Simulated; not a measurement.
# Atomic calculation for B

- system: the neutral boron atom in the configuration [He] 2s0.5 2p2.5 (2s: 0.5 up, 0 down, 2p: 2.5 up, 0 down).
- method: scalar-relativistic Kohn-Sham, SCAN, spin-polarised, spherical densities, finite nucleus (the in-house radial solver)

**Input**
```
Z 5
configuration [He] 2s0.5 2p2.5
relativity scalar-relativistic
functional scan,scan
spin polarised
nucleus finite rms 2.406 fm
c 137.035999084
```

Energies in input and log are in hartree, lengths in bohr (the nuclear radius in fm).

Hardware: 1 thread of Arm Neoverse V2, 23 GiB of memory available, shared host.

The run was one of a batch that the task file lists, launched with:
```bash
python <driver script> task.json out
```

**Log**
```
1s      1   1.0000          -6.78066308
2s      1   0.5000          -0.43726199
2p      1   2.5000          -0.19317601
1s      2   1.0000          -6.74137835
2s      2   0.0000           0.00277820
2p      2   0.0000           0.00488895
Etot -24.406826446317766
Ekin 24.3479110626346
Encl -56.396701137755386
Eh 11.533073237096396
Exc -3.8911096082933763
err 7.419560469337072e-07
it 30
```

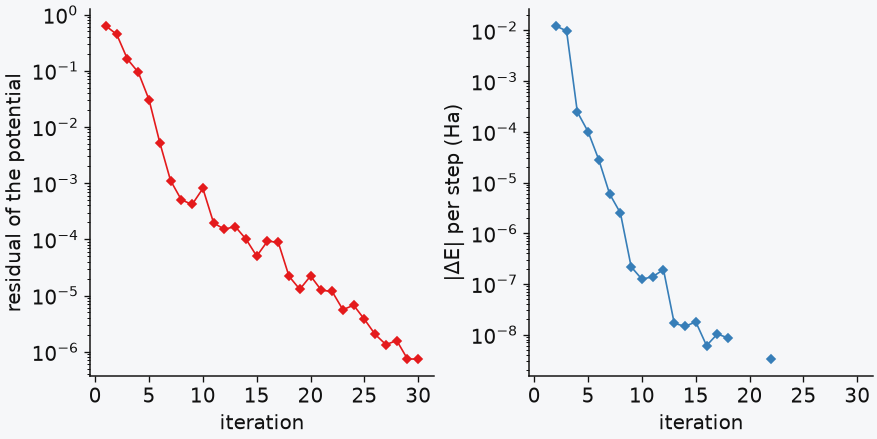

Convergence: residual of the potential and change of the energy from step to step (the smallest changes aren't drawn) against the iteration. The residual falls almost steadily, with no more than small rises or pauses. It goes from 0.62 to 7.4×10⁻⁷ in 30 steps.

**Orbitals**

| orbital | occupation | energy (eV) | ⟨r⟩ (bohr) | outer maximum (bohr) |
| --- | --- | --- | --- | --- |
| 1s up | 1 | −184.511 | 0.3291 | 0.210 |
| 1s down | 1 | −183.442 | 0.3272 | 0.210 |
| 2s up | 0.5 | −11.899 | 1.893 | 1.50 |
| 2p up | 2.5 | −5.257 | 2.121 | 1.53 |

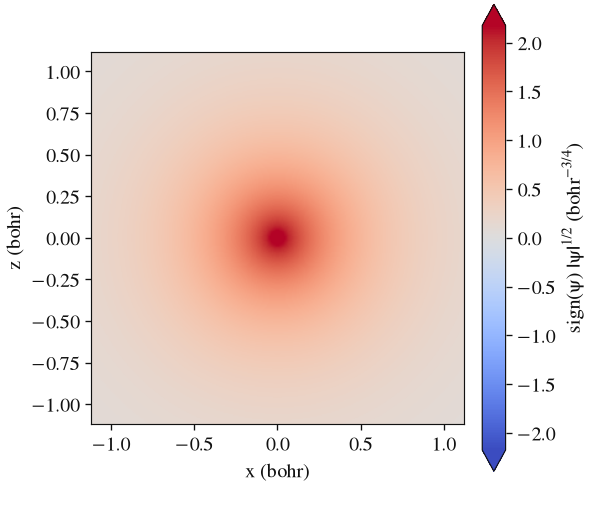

The 1s orbital of up spin. The radial function comes from the spherical calculation and is multiplied by a real spherical harmonic; the overall sign is chosen so that the largest lobe of P(r) is positive; at the scalar-relativistic level it is the large component. In the xz plane through the nucleus, the colour gives the signed square root of ψ. It has no angular node and no radial node. The maximum of P² lies at 0.210 bohr, ⟨r⟩ = 0.329 bohr, 90 % of the charge lies within 0.592 bohr, and the eigenvalue is −184.5 eV, with 1 electron in the shell for this spin.

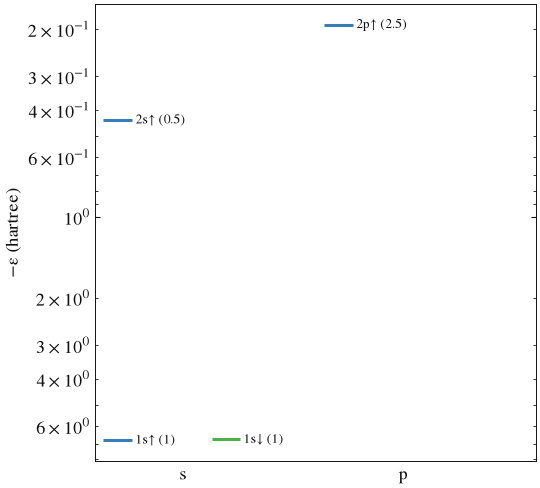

All occupied levels, on a logarithmic scale of binding energy, are drawn (occupations in brackets, up spins at the left of each column and down spins at the right). The highest occupied level is 2p up at −0.193 hartree. From the top down the occupied levels run 2p up (−0.193 hartree), 2s up (−0.437 hartree), 1s down (−6.74 hartree), 1s up (−6.78 hartree). The largest exchange splitting (down less up) among the shells drawn in both spins is that of 1s, 0.0393 hartree.

**Summary**

- outcome: converged
- total energy: −24.406826 hartree
- kinetic energy: 24.347911 hartree
- electron–nucleus energy: −56.396701 hartree
- Hartree energy: 11.533073 hartree
- exchange–correlation energy: −3.891110 hartree
- radius at density 0.001 e/bohr³: 3.98 bohr
- SCF iterations: 30

Run time: the run behind this took 0.13 s (wall time) on one thread of Arm Neoverse V2. The machine was shared with other jobs, which can slow a run.
